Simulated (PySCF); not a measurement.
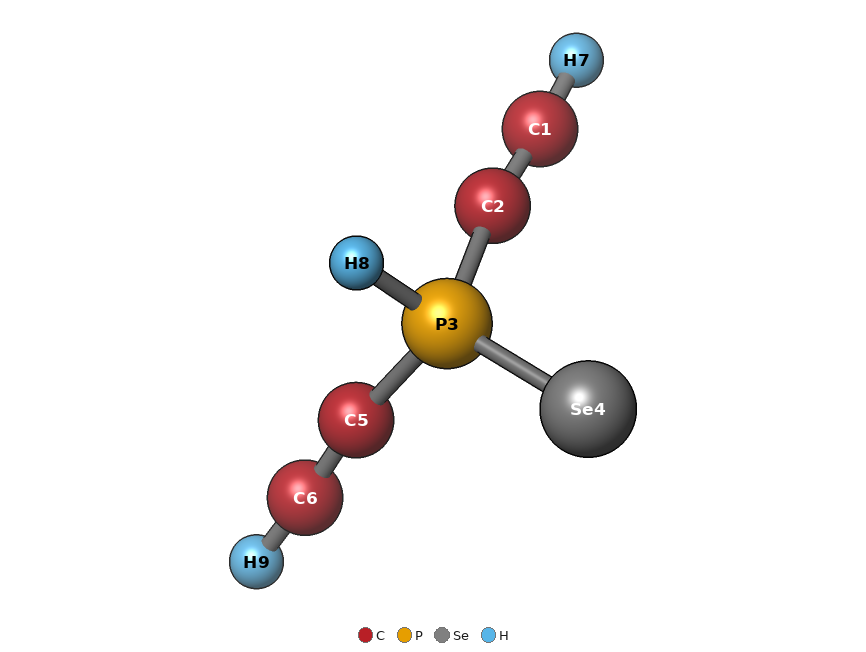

Computed geometry: GFN2-xTB optimisation. No frequency run is at hand to confirm it as a minimum. Properties computed with delta-SCF UKS SCAN, pcX-2 on the ionised atom, pcseg-1 elsewhere, spin-free X2C (PySCF 2.14.0).

Give the core-electron binding energies (to vacuum; p and d levels without spin–orbit splitting) of C1 1s, C2 1s, P3 1s, P3 2p.

```tsv
atom	level	binding energy (eV)
C1	1s	290.9
C2	1s	290.9
P3	1s	2153.0
P3	2p	139.3
```

The geometry is semi-empirical. Around P, Se such bond lengths and angles can be off by a tenth of an ångström or more and by several degrees, and values that hang on the shape move with them.

Cost: the PySCF run behind this (9 atoms in its input) took 99 s on one thread (processor not recorded).
